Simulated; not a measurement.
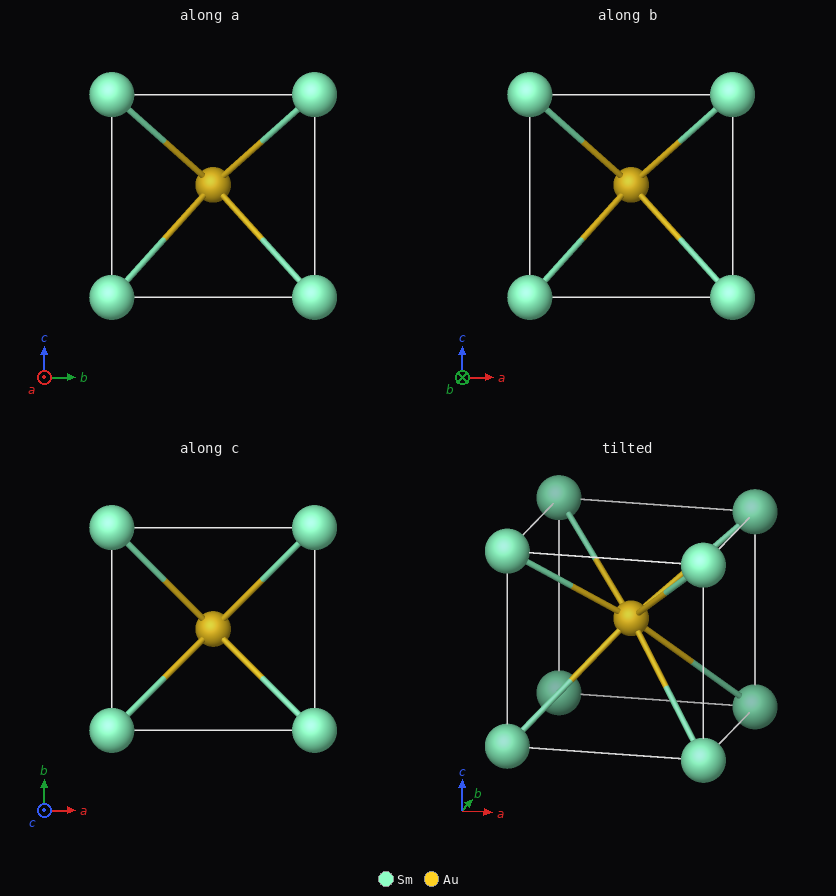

An orthographic ball-and-stick view of the structure, along the a axis, along the b axis, along the c axis and slightly off an axis. The lines enclose the conventional unit cell; boundary atoms appear with their images.

Lattice parameters: a = 3.643 Å, b = 3.643 Å, c = 3.643 Å, α = 90.00°, β = 90.00°, γ = 90.00°. Put a along x and b in the xy plane.

Q: Express the structure as a POSCAR file, with free fractional coordinates to two decimals.

A:
```
Sm Au
1.0
     3.643    0.000    0.000
     0.000    3.643    0.000
     0.000    0.000    3.643
Sm Au
1 1
Direct
  0.00 0.00 0.00
  0.50 0.50 0.55
```

Provenance: a structure type known for this compound. The cell was then strained or its atoms displaced on purpose. A calculation with the program used it as input.

Run time: the PBEsol single point behind this (2 atoms in its input) took 17 s of wall time on 4 threads (processor not recorded). The program was a development build.
